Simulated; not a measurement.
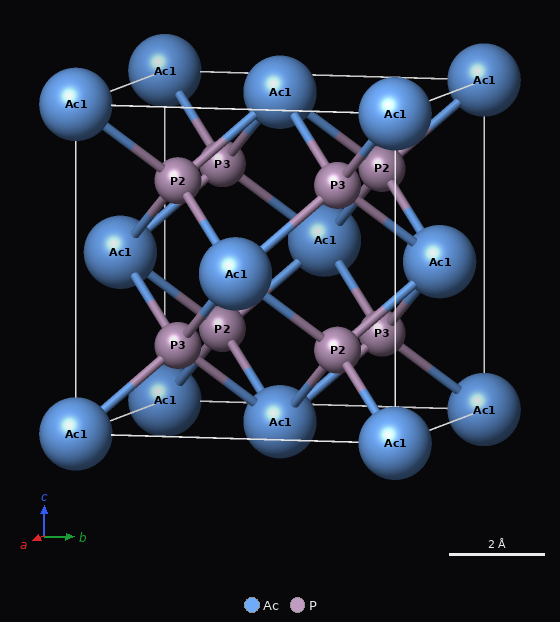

*The structure as given in the input (ball-and-stick view of the cell 4 times as large as that of the calculation, set on its symmetry axes, seen slightly off an axis; atoms are numbered from 1 in the order of the input).*

AcP₂: single-point calculation

AcP₂ (3 atoms in the cell), computed with DFT PBEsol, scalar-relativistic, plane waves, PAW, no spin polarisation.

The structure was built on a prototype by a generator; it need not be a known phase. It belongs to a series of runs on one base structure; here: volume × 1.040. Figures and captions count atoms from 1; the log counts them from 0 in places.

## Input file
```yaml
crystal:
  lattice:
    - [0.0, 3.5184810327, 3.5184810327]
    - [3.5184810327, 0.0, 3.5184810327]
    - [3.5184810327, 3.5184810327, 0.0]
  atoms:
    - { symbol: Ac, position: [0.0, 0.0, 0.0] }
    - { symbol: P, position: [0.25, 0.25, 0.25] }
    - { symbol: P, position: [0.75, 0.75, 0.75] }
basis:
  ecutwfc: 600
  ecutrho_ratio: 5
kpoints:
  mp_grid: { grid: [8, 8, 8] }
hamiltonian:
  xc: pbesol
scf:
  occupations: { method: gaussian, width: 0.05 }
output:
  forces: true
  stress: true
  eigenvalues: true
  write_density: true
  write_potential: true
  elf: true
  volumetric_format: npy
```

Run on 4 threads of Intel Xeon @ 2.50GHz (Skylake/Cascade Lake), 12 GiB of memory available, shared host.

Launched with:
```bash
dft run input.yaml --threads 4 --pin off --max-ram 4096MiB --backend cpu --events-out ev --progress --plain --runs-dir out
```

## Output
```
Engine: dft, x86_64-unknown-linux-gnu
Pseudopotentials: kind: paw
Pseudopotential: Ac, paw, valence charge 21, recommended cutoff 590 eV (normal), Ac.paw
Pseudopotential: P, paw, valence charge 5, recommended cutoff 420 eV (normal), P.paw
Functional definition: PBEsol
  exchange = pbesol_x
  correlation = pbesol_c
Crystal: 3 atoms, lattice volume = 87.116 Å³
Basis set: ecut = 600 eV, 2891 PW (Γ), exchange–correlation on 90×90×90 points (8 copies of the dense FFT grid, shifted against one another)
Bands: 20, of which v1, the nominal top of the filled ones, is band 16 counted from 1 (15 counted from 0)
Symmetry: 48 space group operations
Space group: Fm-3m (ITA 225), of the structure as read, at distance tolerance 4.4e-5 Å
k-points: 29 of 512
Non-local potential: Ac, projectors of the file, l = 0: 3, l = 1: 3, l = 2: 3, l = 3: 3
Non-local potential: P, projectors of the file, l = 0: 2, l = 1: 2, l = 2: 2
PAW form: soft (Blöchl's): semilocal exchange-correlation on the pseudo side does not see the compensation charge
PAW frozen core: Ac, regenerated for the run's functional, and the local potential with it (the file was generated under x = pbe(κ = 0.804, μ = 0.2195149727645171), c = pbe(β = 0.06672455060314922))
PAW frozen core: P, regenerated for the run's functional, and the local potential with it (the file was generated under x = pbe(κ = 0.804, μ = 0.2195149727645171), c = pbe(β = 0.06672455060314922))
PAW one-centre angular grid: Ac, 590 points (default); XC on 64 Gauss nodes
PAW one-centre angular grid: P, 110 points (default); XC on 64 Gauss nodes
Initial density: superposition of atomic densities (chi_scale 0.1, normalization cell, long waves kept (reshape's long-wave potential 0.00 eV rms))
Initial wavefunctions: pseudopotential atomic-orbital guess
Functional: x = pbesol(κ = 0.804, μ = 0.12345679012345678), c = pbesol(β = 0.046)
SCF iter   1: F=—  HF=-17339.411708 eV  |F-HF|=—  |Δ(HF+E_count)|=         —  Δρ=2.31e-2  dr2=9.47e-1  ethr=3.10e-3  ⟨swp⟩=12.1  Hψ=4217  notcnv=0
preconditioner: auto → Kerker (q_TF=auto, 2.297 Å⁻¹)  [metal: Δε(μ)=0.020 eV  Ē_g=9.851 eV  σ=0.050 eV  W_gap=0.22  n_scr=14 (ndim 8)  ℏωp=17.3 eV  f_vac=0.001  D(μ)=3.05/eV (n_scr^D=14)]
SCF iter   2: F=—  HF=-17339.208090 eV  |F-HF|=—  |Δ(HF+E_count)|=   2.04e-1  Δρ=1.38e-2  dr2=3.73e-1  ethr=3.06e-3  ⟨swp⟩=3.0  Hψ=1013  notcnv=0  defer=8
SCF iter   3: F=—  HF=-17339.088705 eV  |F-HF|=—  |Δ(HF+E_count)|=   1.19e-1  Δρ=3.35e-3  dr2=2.74e-2  ethr=1.20e-3  ⟨swp⟩=3.7  Hψ=1095  notcnv=0  defer=9
SCF iter   4: F=—  HF=-17339.083952 eV  |F-HF|=—  |Δ(HF+E_count)|=   4.75e-3  Δρ=1.08e-3  dr2=2.34e-3  ethr=8.84e-5  ⟨swp⟩=2.3  Hψ=849  notcnv=0  defer=10
SCF iter   5: F=—  HF=-17339.085019 eV  |F-HF|=—  |Δ(HF+E_count)|=   1.07e-3  Δρ=3.65e-4  dr2=2.10e-4  ethr=7.53e-6  ⟨swp⟩=2.2  Hψ=724  notcnv=0  defer=10
SCF iter   6: F=—  HF=-17339.085370 eV  |F-HF|=—  |Δ(HF+E_count)|=   3.51e-4  Δρ=1.01e-4  dr2=9.93e-6  ethr=6.78e-7  ⟨swp⟩=2.0  Hψ=758  notcnv=0  defer=10
SCF iter   7: F=—  HF=-17339.085442 eV  |F-HF|=—  |Δ(HF+E_count)|=   7.17e-5  Δρ=1.82e-5  dr2=1.98e-7  ethr=3.20e-8  ⟨swp⟩=2.8  Hψ=964  notcnv=0  defer=10
SCF iter   8: F=-17339.085443 eV  HF=-17339.085443 eV  |F-HF|=2.04e-8  |Δ(HF+E_count)|=   7.42e-7  Δρ=2.30e-6  dr2=4.47e-9  ethr=3.23e-10  ⟨swp⟩=18.4  Hψ=5605  notcnv=0
SCF 1 converged in 8 iterations: F = -17339.085443 eV  dr2 = 4.47e-9
  greatest PAW one-centre occupation: 0.994 electrons in one spin orbital (limit 2), on the Ac atom at site 0 (counted from 0), in its partial waves of l = 2
```

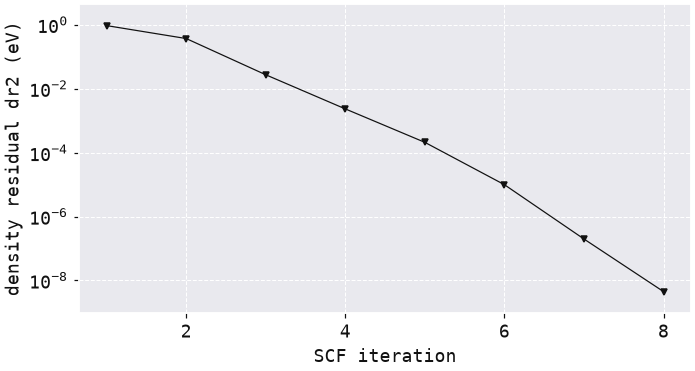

*Convergence of the self-consistent field: density residual dr2 against the SCF iteration.*

The residual falls at every step.

```
SCF converged after 8 iterations
Free energy (F): -17339.085443 eV
Harris-Foulkes:  -17339.085443 eV  (|F-HF|=2.04e-8)
Internal energy: -17339.081118 eV  (E = F + TS)
E sigma→0 (E₀):  -17339.083280 eV
Entropy (-TS):   -0.004325 eV (-1.442 meV/atom)
Fermi energy:    8.249394 eV
--- Per-component energies (eV) ---
  E_band       = -678.918735
  E_kinetic    = 533.318107
  E_local      = -3982.306557  (includes V_loc(G=0)·N_el)
  E_nonlocal   = 702.850852
  E_hartree    = 1430.913728
  E_xc         = -733.162555
  E_vxc        = -341.808029  (∫ρ·V_xc dr)
  E_paw        = -12587.402080  (= ΣΔE_a)
  E_vpaw       = -452.800119  (= ΣTr[D̂ρ^β])
  E_aug_tail   = 0.000631  (compensation charges beyond the density's cutoff)
  E_ewald      = -2703.623244
  E_core_change = 0.330001  (= ΣΔE_core)
  E_smearing   = -0.004325  (= −TS)
  E_closure    = 0.000000  (closes the sum)
  Σ components = -17339.085443   (vs F -17339.085443, Δ=0.00e0)
--- Forces (eV/Å), atoms counted from 1 ---
  atom   1  Ac    -0.00000000     0.00000000     0.00000000
  atom   2  P      0.00000000     0.00000000     0.00000000
  atom   3  P     -0.00000000     0.00000000     0.00000000
  max |Σ_I F_I| component: 4.63e-18 eV/Å
--- Stress (GPa, compression-positive) ---
       -1.985236      -0.000000       0.000000
       -0.000000      -1.985236       0.000000
        0.000000       0.000000      -1.985236
  P = ⅓ Tr σ = -1.9852 GPa (-19.852 kbar)
--- Band table (eV; the first three rows and the last of 29) ---
  k-point 0: bands = ["-64.9155", "-64.9155", "-64.9034", "-64.9034", "-64.9034", "-25.8504", "-5.6902", "-5.6902", "-5.6902", "-2.0149", "0.2721", "5.3093", "5.3093", "5.3093", "8.8127", "8.8127", "8.8127", "10.6991", "10.6991", "13.2192"]
  k-point 1: bands = ["-64.9155", "-64.9155", "-64.9034", "-64.9034", "-64.9034", "-25.8493", "-5.7885", "-5.6985", "-5.6985", "-1.8121", "0.1362", "5.4111", "5.4111", "5.6444", "8.5230", "8.5264", "8.5264", "11.1226", "11.1226", "13.6648"]
  k-point 2: bands = ["-64.9155", "-64.9155", "-64.9034", "-64.9034", "-64.9034", "-25.8468", "-5.9960", "-5.7184", "-5.7184", "-1.3832", "-0.0735", "5.6658", "5.6658", "6.4000", "7.8974", "8.1058", "8.1058", "11.7844", "11.7844", "12.5708"]
  k-point 28: bands = ["-64.9155", "-64.9155", "-64.9034", "-64.9034", "-64.9034", "-25.8408", "-6.0751", "-6.0751", "-5.8286", "-0.2861", "-0.2861", "5.1129", "5.7562", "7.3884", "7.3884", "8.4049", "9.0770", "11.9613", "11.9854", "13.2738"]
```

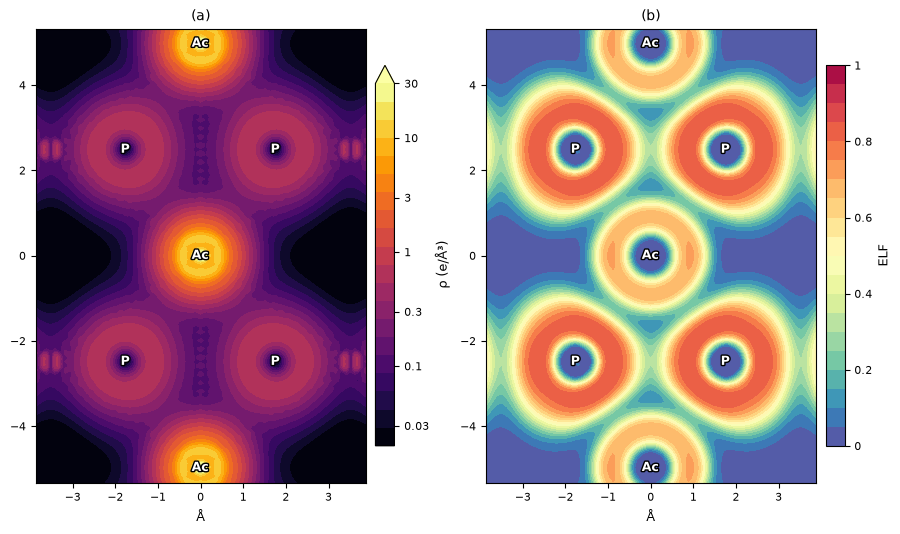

*(a) valence electron density; (b) electron localisation function on the (110) plane of the conventional cell.*

Atoms in the plane: Ac and P. Ac–P (3.05 Å): ρ at the midpoint is about 0.23 e/Å³; the ELF peaks at about 0.85 in the valence shell of P, 0.8 Å from its nucleus, and drops to about 0.20 between the two atoms (no shared pair; the contact is polar). Away from the nuclei the density in this plane falls to 0.008 e/Å³ at its lowest. The strong features right at Ac lie inside the PAW spheres (semicore, d or f shells) and say nothing about bonding. The plotted fields are those of the smooth pseudo-waves, so they aren't physical inside the PAW spheres.

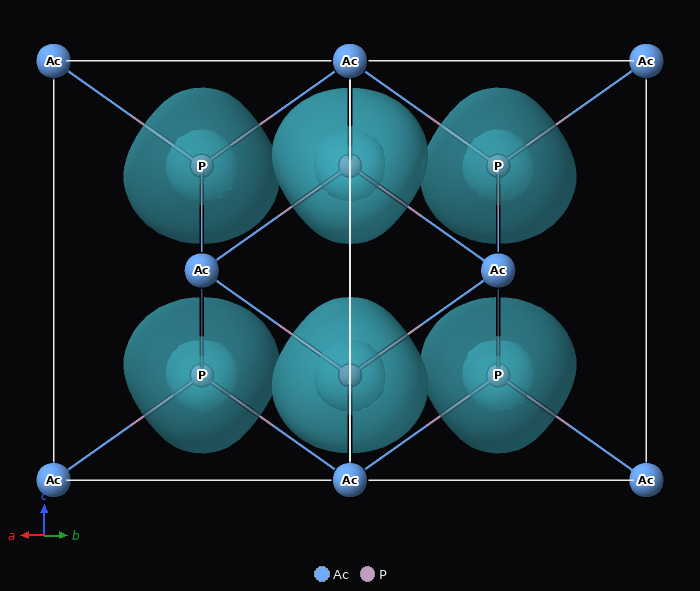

*Isosurface of the electron localisation function at 0.65 (cyan), seen along [110]. Only the valence region is drawn (cores and ρ < 0.01 e/Å³ removed). Sticks mark near contacts. The outline is the cell set on symmetry axes.*

Along the contacts the grid gives the following. Ac–P (3.05 Å): the ELF peaks at about 0.85 in the valence shell of P, 0.8 Å from its nucleus, and drops to about 0.20 between the two atoms (no shared pair; the contact is polar).

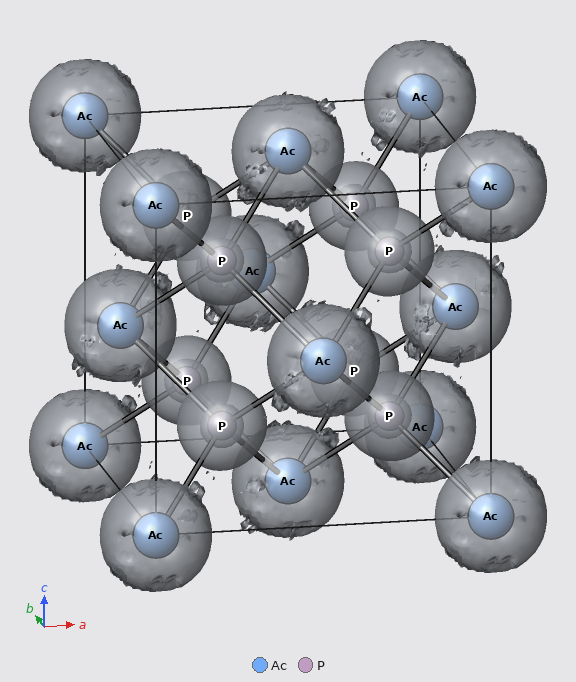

*Isosurface of the valence charge density (pseudo) at 0.5 e/Å³ (grey), seen slightly off an axis. Sticks mark near contacts. The outline is the cell set on symmetry axes.*

At this value the density breaks into separate islands; it holds about 65 % of the electrons treated as valence (semicore included). It is pinched off along the Ac–P (3.05 Å) contacts. On the grid the lowest density along these lines, outside the cores, is 0.23 e/Å³ (Ac–P, 3.05 Å).

## Summary

```json
{"quantity": "outcome", "value": "converged"}
{"quantity": "space group (tolerance 0.01 Å)", "value": "Fm-3m (225)"}
{"quantity": "electrons treated", "value": "31"}
{"quantity": "free energy", "value": "−17339.0854 eV"}
{"quantity": "Fermi energy", "value": "8.249 eV"}
{"quantity": "gap on the k-point mesh", "value": "none (metallic)"}
{"quantity": "pressure", "value": "−1.99 GPa"}
{"quantity": "largest force (length of the vector)", "value": "under 0.001 eV/Å"}
{"quantity": "wall time", "value": "2.6 s (CPU time 9.1 s)"}
{"quantity": "peak memory", "value": "0.66 GiB"}
```

Spin–orbit coupling is left out, which matters for Ac.
